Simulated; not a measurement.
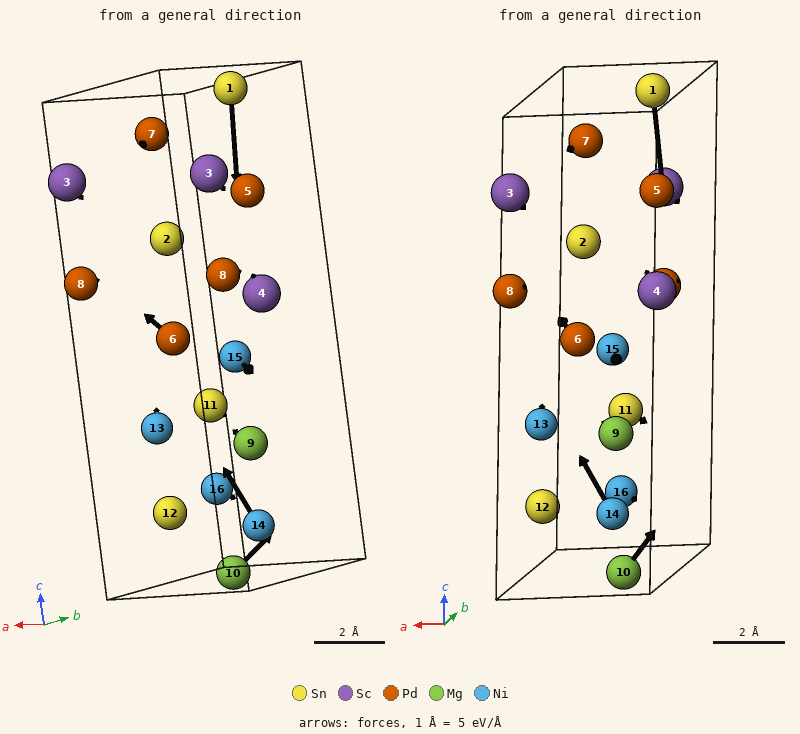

Spheres-only representation of a periodic structure, projected from two general directions. The lines enclose the cell (the run's own, in a reduced setting); boundary atoms appear with their images. The arrows are the computed forces on the atoms.

System: MgScNi2Sn2Pd2. All computed values are from DFT, PAW plane waves, r2SCAN+U. Settings: plane waves up to 500 eV, k-points about 0.33 Å⁻¹ apart, Fermi-Dirac smearing of 0.1 eV, U_eff = 2.20 eV on Ni d, U_eff = 3.32 eV on Pd d, no spin polarisation (a spin-restricted run, not always the ground state).

> Do the forces show a relaxed structure?

No. The atoms still feel forces of up to about 12 eV/Å, far above a usual threshold of 0.01 to 0.03 eV/Å.

> On which atom is the force largest?

Sn1, about 12 eV/Å.

The structure is a stack of two materials, with the atoms shaken; no relaxation was done. The program was used for an electronic-structure calculation on it.

The run behind this (16 atoms in its input) needed 12 min (wall time) on 2 threads (processor not recorded). The program was a development build.
